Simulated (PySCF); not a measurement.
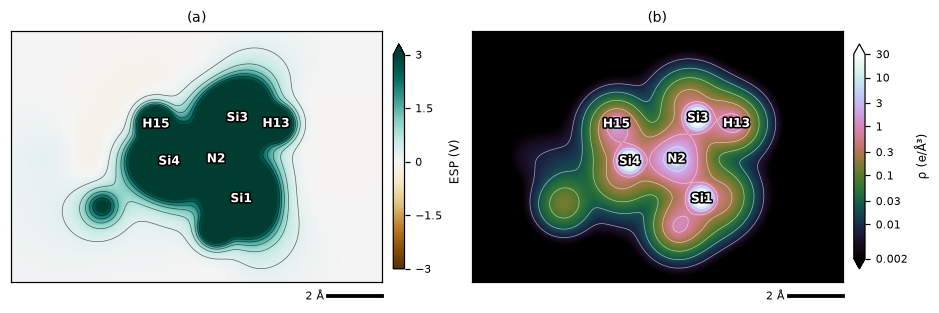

C₄H₁₅NSi₃ (SMILES [SiH3]N([SiH3])[SiH2]CC1CC1). (a) electrostatic potential; (b) total electron density on the plane of atoms Si3, N2 and Si4.

Geometry: GFN2-xTB.

The calculation used PBE0/pcSseg-1, SCF density, gas phase, non-relativistic in PySCF 2.14.0.

Input file:

```
{"job": {"kind": "nmr", "xc": "PBE0", "basis": "pcSseg-1"}, "charge": 0, "multiplicity": 1}
Si    -2.565279    -1.267733     1.126215
N     -2.043850    -0.173901    -0.127612
Si    -3.108127     1.083956    -0.693787
Si    -0.452528    -0.334921    -0.830430
C      0.867515    -0.155623     0.523922
C      2.259748    -0.359110    -0.016529
C      3.438601     0.283717     0.650862
C      2.972064     0.773266    -0.688306
H     -1.611733    -2.374549     1.189056
H     -2.601288    -0.555176     2.407931
H     -3.898691    -1.767041     0.787575
H     -3.497477     0.788978    -2.075115
H     -4.277158     1.106749     0.182408
H     -2.407581     2.368771    -0.632153
H     -0.301969     0.710884    -1.844515
H     -0.354082    -1.653671    -1.471449
H      0.679021    -0.878250     1.321319
H      0.800673     0.833436     0.980601
H      2.418380    -1.344891    -0.437546
H      4.369483    -0.261009     0.705100
H      3.254503     0.909022     1.511804
H      2.472036     1.728762    -0.732834
H      3.582986     0.565318    -1.553500
```

Run with:

```sh
OMP_NUM_THREADS=1 python probes_run.py task.json out
```

What does the map show?

Answer. The plane passes through Si, N and H nuclei. Si–N (1.74 Å): the density is about 1 e/Å³ at the midpoint. Si–H (1.46 Å): the density is about 0.82 e/Å³ at the midpoint. The potential has no marked negative region in this plane.

Cost: the PBE0/pcSseg-1 NMR shielding run behind this (23 atoms in its input) took 1.8 min (wall time) on one thread of Arm Neoverse N1, with a peak memory of 1.1 GiB. The host was shared with other jobs, which can slow a run.
